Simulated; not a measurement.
## Si3H9OF: molecular dynamics (part 1 of 4)

The run: molecular dynamics of Si3H9OF. Method and program: RHF/def2-SVP.

It belongs to a series of runs on one base structure; here: dynamics from the highest image of the converged band. Figures and captions count atoms from 1; the log counts them from 0 in places.

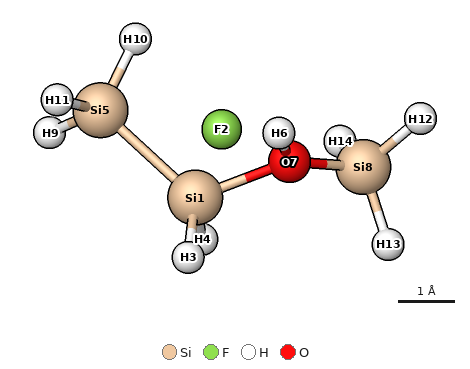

Figure 1. The structure as given in the input (ball-and-stick view, seen at a tilt; atoms are numbered from 1 in the order of the input).

**Input**
```yaml
crystal:
  periodic: [false, false, false]
  atoms:
    - { symbol: Si, position_ang: [-0.858328, -0.34459, 0.531337] }
    - { symbol: F, position_ang: [0.538104, -1.823153, 0.543343] }
    - { symbol: H, position_ang: [-1.881762, -1.398532, 0.600101] }
    - { symbol: H, position_ang: [-1.651043, 0.848785, 0.069504] }
    - { symbol: Si, position_ang: [0.316266, 0.353763, 2.44448] }
    - { symbol: H, position_ang: [0.634036, -1.209665, -0.591227] }
    - { symbol: O, position_ang: [0.116774, -0.388304, -1.017743] }
    - { symbol: Si, position_ang: [0.227471, 0.445395, -2.489963] }
    - { symbol: H, position_ang: [-0.332199, 1.524805, 3.090307] }
    - { symbol: H, position_ang: [1.680426, 0.759945, 2.020368] }
    - { symbol: H, position_ang: [0.416849, -0.743882, 3.431739] }
    - { symbol: H, position_ang: [1.329126, -0.186853, -3.234069] }
    - { symbol: H, position_ang: [-1.052983, 0.304314, -3.200939] }
    - { symbol: H, position_ang: [0.517562, 1.858069, -2.197241] }
basis:
  gaussian: { orbitals: def2-SVP }
hamiltonian:
  xc: hf
md:
  timestep: 0.5
  n_steps: 200
  ensemble: nve
  temperature: 300.0
  initial_velocities: maxwell_boltzmann
  seed: 6293
```

Launched with:
```bash
dft run input.yaml --threads 2 --pin off --max-ram 3072MiB --backend cpu --events-out ev --progress --plain --runs-dir out
```

**What the program printed**
```
Engine: dft, aarch64-unknown-linux-gnu
Functional definition: HF
  exchange = exact_x
  correlation = 0
1291 factors; integrals over basis functions are off by at most 5.8e-4 eV
mean field evaluation 1: about -28458.4311 eV, gradient 3.5e1 eV
mean field evaluation 2: about -28458.4323 eV, gradient 3.5e1 eV
mean field evaluation 4: about -28461.5447 eV, gradient 3.2e0 eV
mean field evaluation 8: about -28461.5892 eV, gradient 6.4e-2 eV
mean field -28461.58917265 eV, -1045.9441101368 hartree, gradient 4.0e-5 eV, S^2 0.000000; 0 other end points of the search recorded, 0 dependent functions left out
the calculation of the forces begins
reference -28461.58917265 eV, -1045.9441101368 hartree; 34, 34 occupied and 93, 93 virtual orbitals, 1291 factors
md step     0: t =     0.00 fs  T =   300.0 K  F+E_penalty+E_count = -28461.58917265 eV  E_kin = 0.465336 eV  conserved = -28461.12383665 eV  (25 SCF iters)
these checks for a lower state are left out or cut short: starts, cluster_reference, orbital_swaps, neighbouring_geometries, increment
1291 factors; integrals over basis functions are off by at most 5.9e-4 eV
mean field -28461.58035520 eV, -1045.9437861015 hartree, gradient 3.0e-5 eV, S^2 0.000000; 0 other end points of the search recorded, 0 dependent functions left out
the calculation of the forces begins
reference -28461.58035520 eV, -1045.9437861015 hartree; 34, 34 occupied and 93, 93 virtual orbitals, 1291 factors
md step     1: t =     0.50 fs  T =   294.4 K  F+E_penalty+E_count = -28461.58035520 eV  E_kin = 0.456654 eV  conserved = -28461.12370151 eV  (22 SCF iters)
[... from here on the SCF iterations and repeated set-up lines of each step are left out, up to the last step ...]
md step     2: t =     1.00 fs  T =   278.7 K  F+E_penalty+E_count = -28461.55569802 eV  E_kin = 0.432273 eV  conserved = -28461.12342457 eV  (22 SCF iters)
md step     3: t =     1.50 fs  T =   255.5 K  F+E_penalty+E_count = -28461.51941114 eV  E_kin = 0.396347 eV  conserved = -28461.12306382 eV  (23 SCF iters)
md step     4: t =     2.00 fs  T =   228.5 K  F+E_penalty+E_count = -28461.47707885 eV  E_kin = 0.354396 eV  conserved = -28461.12268290 eV  (23 SCF iters)
md step     5: t =     2.50 fs  T =   201.3 K  F+E_penalty+E_count = -28461.43464555 eV  E_kin = 0.312302 eV  conserved = -28461.12234398 eV  (22 SCF iters)
md step     6: t =     3.00 fs  T =   177.5 K  F+E_penalty+E_count = -28461.39744873 eV  E_kin = 0.275355 eV  conserved = -28461.12209351 eV  (23 SCF iters)
md step     7: t =     3.50 fs  T =   159.6 K  F+E_penalty+E_count = -28461.36945642 eV  E_kin = 0.247495 eV  conserved = -28461.12196093 eV  (22 SCF iters)
md step     8: t =     4.00 fs  T =   148.8 K  F+E_penalty+E_count = -28461.35278635 eV  E_kin = 0.230831 eV  conserved = -28461.12195550 eV  (22 SCF iters)
md step     9: t =     4.50 fs  T =   145.4 K  F+E_penalty+E_count = -28461.34754995 eV  E_kin = 0.225483 eV  conserved = -28461.12206668 eV  (23 SCF iters)
md step    10: t =     5.00 fs  T =   148.1 K  F+E_penalty+E_count = -28461.35200443 eV  E_kin = 0.229735 eV  conserved = -28461.12226963 eV  (23 SCF iters)
md step    11: t =     5.50 fs  T =   155.0 K  F+E_penalty+E_count = -28461.36294701 eV  E_kin = 0.240418 eV  conserved = -28461.12252904 eV  (23 SCF iters)
md step    12: t =     6.00 fs  T =   163.4 K  F+E_penalty+E_count = -28461.37627906 eV  E_kin = 0.253473 eV  conserved = -28461.12280564 eV  (23 SCF iters)
md step    13: t =     6.50 fs  T =   170.6 K  F+E_penalty+E_count = -28461.38765895 eV  E_kin = 0.264604 eV  conserved = -28461.12305504 eV  (22 SCF iters)
md step    14: t =     7.00 fs  T =   174.0 K  F+E_penalty+E_count = -28461.39320305 eV  E_kin = 0.269967 eV  conserved = -28461.12323575 eV  (22 SCF iters)
md step    15: t =     7.50 fs  T =   172.0 K  F+E_penalty+E_count = -28461.39016372 eV  E_kin = 0.266855 eV  conserved = -28461.12330893 eV  (23 SCF iters)
md step    16: t =     8.00 fs  T =   163.9 K  F+E_penalty+E_count = -28461.37752937 eV  E_kin = 0.254281 eV  conserved = -28461.12324813 eV  (22 SCF iters)
md step    17: t =     8.50 fs  T =   150.5 K  F+E_penalty+E_count = -28461.35642685 eV  E_kin = 0.233379 eV  conserved = -28461.12304796 eV  (22 SCF iters)
md step    18: t =     9.00 fs  T =   133.7 K  F+E_penalty+E_count = -28461.33018587 eV  E_kin = 0.207455 eV  conserved = -28461.12273078 eV  (23 SCF iters)
md step    19: t =     9.50 fs  T =   117.1 K  F+E_penalty+E_count = -28461.30393924 eV  E_kin = 0.181586 eV  conserved = -28461.12235323 eV  (23 SCF iters)
md step    20: t =    10.00 fs  T =   104.2 K  F+E_penalty+E_count = -28461.28370247 eV  E_kin = 0.161703 eV  conserved = -28461.12199995 eV  (22 SCF iters)
md step    21: t =    10.50 fs  T =    98.8 K  F+E_penalty+E_count = -28461.27504612 eV  E_kin = 0.153282 eV  conserved = -28461.12176373 eV  (23 SCF iters)
md step    22: t =    11.00 fs  T =   103.1 K  F+E_penalty+E_count = -28461.28166424 eV  E_kin = 0.159947 eV  conserved = -28461.12171719 eV  (27 SCF iters)
md step    23: t =    11.50 fs  T =   117.6 K  F+E_penalty+E_count = -28461.30426532 eV  E_kin = 0.182378 eV  conserved = -28461.12188711 eV  (23 SCF iters)
md step    24: t =    12.00 fs  T =   140.5 K  F+E_penalty+E_count = -28461.34017421 eV  E_kin = 0.217934 eV  conserved = -28461.12224068 eV  (22 SCF iters)
md step    25: t =    12.50 fs  T =   168.4 K  F+E_penalty+E_count = -28461.38383018 eV  E_kin = 0.261131 eV  conserved = -28461.12269884 eV  (22 SCF iters)
md step    26: t =    13.00 fs  T =   196.6 K  F+E_penalty+E_count = -28461.42803238 eV  E_kin = 0.304876 eV  conserved = -28461.12315604 eV  (23 SCF iters)
md step    27: t =    13.50 fs  T =   220.5 K  F+E_penalty+E_count = -28461.46556595 eV  E_kin = 0.342051 eV  conserved = -28461.12351450 eV  (23 SCF iters)
md step    28: t =    14.00 fs  T =   236.6 K  F+E_penalty+E_count = -28461.49072569 eV  E_kin = 0.367018 eV  conserved = -28461.12370788 eV  (23 SCF iters)
md step    29: t =    14.50 fs  T =   242.8 K  F+E_penalty+E_count = -28461.50036628 eV  E_kin = 0.376654 eV  conserved = -28461.12371202 eV  (23 SCF iters)
md step    30: t =    15.00 fs  T =   239.0 K  F+E_penalty+E_count = -28461.49430153 eV  E_kin = 0.370758 eV  conserved = -28461.12354375 eV  (22 SCF iters)
md step    31: t =    15.50 fs  T =   226.8 K  F+E_penalty+E_count = -28461.47506977 eV  E_kin = 0.351819 eV  conserved = -28461.12325120 eV  (22 SCF iters)
md step    32: t =    16.00 fs  T =   209.1 K  F+E_penalty+E_count = -28461.44721228 eV  E_kin = 0.324317 eV  conserved = -28461.12289566 eV  (22 SCF iters)
md step    33: t =    16.50 fs  T =   189.4 K  F+E_penalty+E_count = -28461.41628914 eV  E_kin = 0.293745 eV  conserved = -28461.12254388 eV  (22 SCF iters)
md step    34: t =    17.00 fs  T =   171.2 K  F+E_penalty+E_count = -28461.38782742 eV  E_kin = 0.265573 eV  conserved = -28461.12225442 eV  (22 SCF iters)
md step    35: t =    17.50 fs  T =   157.5 K  F+E_penalty+E_count = -28461.36639654 eV  E_kin = 0.244328 eV  conserved = -28461.12206895 eV  (23 SCF iters)
md step    36: t =    18.00 fs  T =   150.2 K  F+E_penalty+E_count = -28461.35494300 eV  E_kin = 0.232935 eV  conserved = -28461.12200768 eV  (24 SCF iters)
md step    37: t =    18.50 fs  T =   149.8 K  F+E_penalty+E_count = -28461.35445538 eV  E_kin = 0.232385 eV  conserved = -28461.12206993 eV  (23 SCF iters)
md step    38: t =    19.00 fs  T =   155.8 K  F+E_penalty+E_count = -28461.36396285 eV  E_kin = 0.241725 eV  conserved = -28461.12223796 eV  (22 SCF iters)
md step    39: t =    19.50 fs  T =   166.5 K  F+E_penalty+E_count = -28461.38081630 eV  E_kin = 0.258336 eV  conserved = -28461.12248056 eV  (23 SCF iters)
md step    40: t =    20.00 fs  T =   179.5 K  F+E_penalty+E_count = -28461.40118324 eV  E_kin = 0.278423 eV  conserved = -28461.12276022 eV  (23 SCF iters)
md step    41: t =    20.50 fs  T =   191.9 K  F+E_penalty+E_count = -28461.42067147 eV  E_kin = 0.297638 eV  conserved = -28461.12303345 eV  (22 SCF iters)
md step    42: t =    21.00 fs  T =   201.0 K  F+E_penalty+E_count = -28461.43502980 eV  E_kin = 0.311774 eV  conserved = -28461.12325539 eV  (23 SCF iters)
md step    43: t =    21.50 fs  T =   204.7 K  F+E_penalty+E_count = -28461.44086329 eV  E_kin = 0.317478 eV  conserved = -28461.12338559 eV  (22 SCF iters)
md step    44: t =    22.00 fs  T =   201.7 K  F+E_penalty+E_count = -28461.43628249 eV  E_kin = 0.312891 eV  conserved = -28461.12339186 eV  (34 SCF iters)
md step    45: t =    22.50 fs  T =   192.2 K  F+E_penalty+E_count = -28461.42138771 eV  E_kin = 0.298126 eV  conserved = -28461.12326151 eV  (55 SCF iters)
md step    46: t =    23.00 fs  T =   177.6 K  F+E_penalty+E_count = -28461.39844653 eV  E_kin = 0.275439 eV  conserved = -28461.12300708 eV  (34 SCF iters)
md step    47: t =    23.50 fs  T =   160.5 K  F+E_penalty+E_count = -28461.37166017 eV  E_kin = 0.248989 eV  conserved = -28461.12267143 eV  (33 SCF iters)
md step    48: t =    24.00 fs  T =   144.5 K  F+E_penalty+E_count = -28461.34647398 eV  E_kin = 0.224154 eV  conserved = -28461.12231949 eV  (33 SCF iters)
md step    49: t =    24.50 fs  T =   133.1 K  F+E_penalty+E_count = -28461.32852794 eV  E_kin = 0.206499 eV  conserved = -28461.12202930 eV  (33 SCF iters)
md step    50: t =    25.00 fs  T =   129.3 K  F+E_penalty+E_count = -28461.32243946 eV  E_kin = 0.200569 eV  conserved = -28461.12187039 eV  (35 SCF iters)
md step    51: t =    25.50 fs  T =   134.6 K  F+E_penalty+E_count = -28461.33072195 eV  E_kin = 0.208836 eV  conserved = -28461.12188603 eV  (34 SCF iters)
md step    52: t =    26.00 fs  T =   149.0 K  F+E_penalty+E_count = -28461.35313289 eV  E_kin = 0.231056 eV  conserved = -28461.12207691 eV  (35 SCF iters)
md step    53: t =    26.50 fs  T =   170.4 K  F+E_penalty+E_count = -28461.38667509 eV  E_kin = 0.264276 eV  conserved = -28461.12239893 eV  (35 SCF iters)
md step    54: t =    27.00 fs  T =   195.7 K  F+E_penalty+E_count = -28461.42628226 eV  E_kin = 0.303507 eV  conserved = -28461.12277509 eV  (34 SCF iters)
md step    55: t =    27.50 fs  T =   221.1 K  F+E_penalty+E_count = -28461.46600200 eV  E_kin = 0.342881 eV  conserved = -28461.12312065 eV  (35 SCF iters)
md step    56: t =    28.00 fs  T =   243.0 K  F+E_penalty+E_count = -28461.50031568 eV  E_kin = 0.376950 eV  conserved = -28461.12336552 eV  (34 SCF iters)
md step    57: t =    28.50 fs  T =   259.0 K  F+E_penalty+E_count = -28461.52522874 eV  E_kin = 0.401756 eV  conserved = -28461.12347273 eV  (34 SCF iters)
md step    58: t =    29.00 fs  T =   267.8 K  F+E_penalty+E_count = -28461.53887299 eV  E_kin = 0.415433 eV  conserved = -28461.12343989 eV  (34 SCF iters)
md step    59: t =    29.50 fs  T =   269.7 K  F+E_penalty+E_count = -28461.54157265 eV  E_kin = 0.418280 eV  conserved = -28461.12329230 eV  (35 SCF iters)
md step    60: t =    30.00 fs  T =   265.9 K  F+E_penalty+E_count = -28461.53548616 eV  E_kin = 0.412416 eV  conserved = -28461.12307031 eV  (34 SCF iters)
md step    61: t =    30.50 fs  T =   258.7 K  F+E_penalty+E_count = -28461.52401590 eV  E_kin = 0.401203 eV  conserved = -28461.12281247 eV  (35 SCF iters)
md step    62: t =    31.00 fs  T =   250.5 K  F+E_penalty+E_count = -28461.51117737 eV  E_kin = 0.388621 eV  conserved = -28461.12255645 eV  (35 SCF iters)
md step    63: t =    31.50 fs  T =   244.1 K  F+E_penalty+E_count = -28461.50098885 eV  E_kin = 0.378649 eV  conserved = -28461.12233965 eV  (34 SCF iters)
md step    64: t =    32.00 fs  T =   241.5 K  F+E_penalty+E_count = -28461.49687053 eV  E_kin = 0.374672 eV  conserved = -28461.12219843 eV  (34 SCF iters)
md step    65: t =    32.50 fs  T =   244.3 K  F+E_penalty+E_count = -28461.50103695 eV  E_kin = 0.378869 eV  conserved = -28461.12216834 eV  (35 SCF iters)
md step    66: t =    33.00 fs  T =   252.5 K  F+E_penalty+E_count = -28461.51395029 eV  E_kin = 0.391686 eV  conserved = -28461.12226458 eV  (34 SCF iters)
md step    67: t =    33.50 fs  T =   265.4 K  F+E_penalty+E_count = -28461.53408024 eV  E_kin = 0.411609 eV  conserved = -28461.12247125 eV  (34 SCF iters)
md step    68: t =    34.00 fs  T =   280.7 K  F+E_penalty+E_count = -28461.55817611 eV  E_kin = 0.435439 eV  conserved = -28461.12273661 eV  (34 SCF iters)
md step    69: t =    34.50 fs  T =   296.0 K  F+E_penalty+E_count = -28461.58207117 eV  E_kin = 0.459078 eV  conserved = -28461.12299365 eV  (35 SCF iters)
md step    70: t =    35.00 fs  T =   308.5 K  F+E_penalty+E_count = -28461.60173522 eV  E_kin = 0.478551 eV  conserved = -28461.12318410 eV  (35 SCF iters)
md step    71: t =    35.50 fs  T =   316.5 K  F+E_penalty+E_count = -28461.61419770 eV  E_kin = 0.490923 eV  conserved = -28461.12327490 eV  (35 SCF iters)
md step    72: t =    36.00 fs  T =   319.0 K  F+E_penalty+E_count = -28461.61808263 eV  E_kin = 0.494822 eV  conserved = -28461.12326106 eV  (34 SCF iters)
md step    73: t =    36.50 fs  T =   316.3 K  F+E_penalty+E_count = -28461.61370875 eV  E_kin = 0.490552 eV  conserved = -28461.12315629 eV  (34 SCF iters)
md step    74: t =    37.00 fs  T =   309.4 K  F+E_penalty+E_count = -28461.60286622 eV  E_kin = 0.479880 eV  conserved = -28461.12298661 eV  (35 SCF iters)
md step    75: t =    37.50 fs  T =   300.2 K  F+E_penalty+E_count = -28461.58839519 eV  E_kin = 0.465613 eV  conserved = -28461.12278183 eV  (35 SCF iters)
md step    76: t =    38.00 fs  T =   290.8 K  F+E_penalty+E_count = -28461.57368157 eV  E_kin = 0.451107 eV  conserved = -28461.12257467 eV  (34 SCF iters)
md step    77: t =    38.50 fs  T =   283.5 K  F+E_penalty+E_count = -28461.56213376 eV  E_kin = 0.439739 eV  conserved = -28461.12239438 eV  (34 SCF iters)
md step    78: t =    39.00 fs  T =   280.1 K  F+E_penalty+E_count = -28461.55671353 eV  E_kin = 0.434449 eV  conserved = -28461.12226462 eV  (33 SCF iters)
md step    79: t =    39.50 fs  T =   282.0 K  F+E_penalty+E_count = -28461.55956423 eV  E_kin = 0.437363 eV  conserved = -28461.12220133 eV  (33 SCF iters)
md step    80: t =    40.00 fs  T =   289.8 K  F+E_penalty+E_count = -28461.57175230 eV  E_kin = 0.449536 eV  conserved = -28461.12221640 eV  (33 SCF iters)
md step    81: t =    40.50 fs  T =   303.5 K  F+E_penalty+E_count = -28461.59308085 eV  E_kin = 0.470762 eV  conserved = -28461.12231914 eV  (34 SCF iters)
md step    82: t =    41.00 fs  T =   322.0 K  F+E_penalty+E_count = -28461.62194527 eV  E_kin = 0.499434 eV  conserved = -28461.12251113 eV  (34 SCF iters)
md step    83: t =    41.50 fs  T =   343.3 K  F+E_penalty+E_count = -28461.65530804 eV  E_kin = 0.532533 eV  conserved = -28461.12277527 eV  (33 SCF iters)
md step    84: t =    42.00 fs  T =   364.9 K  F+E_penalty+E_count = -28461.68899258 eV  E_kin = 0.565932 eV  conserved = -28461.12306060 eV  (33 SCF iters)
md step    85: t =    42.50 fs  T =   383.7 K  F+E_penalty+E_count = -28461.71848533 eV  E_kin = 0.595195 eV  conserved = -28461.12329009 eV  (34 SCF iters)
md step    86: t =    43.00 fs  T =   397.6 K  F+E_penalty+E_count = -28461.74012861 eV  E_kin = 0.616737 eV  conserved = -28461.12339195 eV  (34 SCF iters)
md step    87: t =    43.50 fs  T =   405.5 K  F+E_penalty+E_count = -28461.75223776 eV  E_kin = 0.628904 eV  conserved = -28461.12333409 eV  (33 SCF iters)
md step    88: t =    44.00 fs  T =   407.7 K  F+E_penalty+E_count = -28461.75560917 eV  E_kin = 0.632468 eV  conserved = -28461.12314113 eV  (33 SCF iters)
md step    89: t =    44.50 fs  T =   406.3 K  F+E_penalty+E_count = -28461.75317085 eV  E_kin = 0.630290 eV  conserved = -28461.12288060 eV  (33 SCF iters)
md step    90: t =    45.00 fs  T =   403.8 K  F+E_penalty+E_count = -28461.74895268 eV  E_kin = 0.626319 eV  conserved = -28461.12263358 eV  (33 SCF iters)
md step    91: t =    45.50 fs  T =   402.5 K  F+E_penalty+E_count = -28461.74680806 eV  E_kin = 0.624339 eV  conserved = -28461.12246941 eV  (33 SCF iters)
md step    92: t =    46.00 fs  T =   404.2 K  F+E_penalty+E_count = -28461.74931997 eV  E_kin = 0.626895 eV  conserved = -28461.12242457 eV  (34 SCF iters)
md step    93: t =    46.50 fs  T =   409.2 K  F+E_penalty+E_count = -28461.75720479 eV  E_kin = 0.634707 eV  conserved = -28461.12249823 eV  (34 SCF iters)
md step    94: t =    47.00 fs  T =   416.9 K  F+E_penalty+E_count = -28461.76932548 eV  E_kin = 0.646671 eV  conserved = -28461.12265429 eV  (33 SCF iters)
md step    95: t =    47.50 fs  T =   425.8 K  F+E_penalty+E_count = -28461.78326294 eV  E_kin = 0.660429 eV  conserved = -28461.12283426 eV  (33 SCF iters)
md step    96: t =    48.00 fs  T =   434.0 K  F+E_penalty+E_count = -28461.79622376 eV  E_kin = 0.673242 eV  conserved = -28461.12298162 eV  (34 SCF iters)
md step    97: t =    48.50 fs  T =   440.2 K  F+E_penalty+E_count = -28461.80591526 eV  E_kin = 0.682849 eV  conserved = -28461.12306620 eV  (33 SCF iters)
md step    98: t =    49.00 fs  T =   443.5 K  F+E_penalty+E_count = -28461.81100202 eV  E_kin = 0.687903 eV  conserved = -28461.12309915 eV  (34 SCF iters)
md step    99: t =    49.50 fs  T =   443.4 K  F+E_penalty+E_count = -28461.81094877 eV  E_kin = 0.687830 eV  conserved = -28461.12311839 eV  (33 SCF iters)
md step   100: t =    50.00 fs  T =   439.9 K  F+E_penalty+E_count = -28461.80546935 eV  E_kin = 0.682317 eV  conserved = -28461.12315253 eV  (33 SCF iters)
md step   101: t =    50.50 fs  T =   432.5 K  F+E_penalty+E_count = -28461.79411712 eV  E_kin = 0.670927 eV  conserved = -28461.12318984 eV  (33 SCF iters)
md step   102: t =    51.00 fs  T =   421.2 K  F+E_penalty+E_count = -28461.77645441 eV  E_kin = 0.653266 eV  conserved = -28461.12318831 eV  (22 SCF iters)
md step   103: t =    51.50 fs  T =   405.9 K  F+E_penalty+E_count = -28461.75270084 eV  E_kin = 0.629599 eV  conserved = -28461.12310213 eV  (23 SCF iters)
md step   104: t =    52.00 fs  T =   387.8 K  F+E_penalty+E_count = -28461.72437558 eV  E_kin = 0.601451 eV  conserved = -28461.12292440 eV  (23 SCF iters)
md step   105: t =    52.50 fs  T =   368.6 K  F+E_penalty+E_count = -28461.69440527 eV  E_kin = 0.571716 eV  conserved = -28461.12268902 eV  (23 SCF iters)
md step   106: t =    53.00 fs  T =   350.8 K  F+E_penalty+E_count = -28461.66659491 eV  E_kin = 0.544139 eV  conserved = -28461.12245613 eV  (23 SCF iters)
md step   107: t =    53.50 fs  T =   336.8 K  F+E_penalty+E_count = -28461.64467815 eV  E_kin = 0.522389 eV  conserved = -28461.12228945 eV  (23 SCF iters)
```

Timing: the run behind this (14 atoms in its input) needed 6.6 min of wall time on 2 threads of Arm Neoverse V1, with a peak memory of 0.3 GiB. The host was shared, and the program was a development build.
